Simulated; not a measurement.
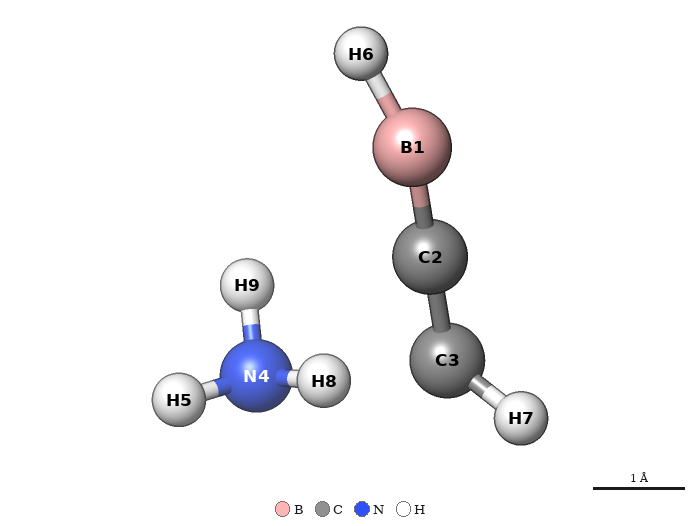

Atoms carry their numbers in the input. Charge −1, singlet. Computed geometry: PBE0-D4/def2-TZVPD optimisation. No frequency run is at hand to confirm it as a minimum.

What are the angles C2–B1–H6, B1–C2–C3, C2–C3–H7?

```json
{"angle": "C2–B1–H6", "degrees": "152.2"}
{"angle": "B1–C2–C3", "degrees": "179.9"}
{"angle": "C2–C3–H7", "degrees": "116.2"}
```

Run time: the PBE0-D4/def2-TZVPD run behind this (9 atoms in its input) took 1.9 min of wall time on 2 threads of Arm Neoverse V1. The host was shared with other jobs. The program was a development build.
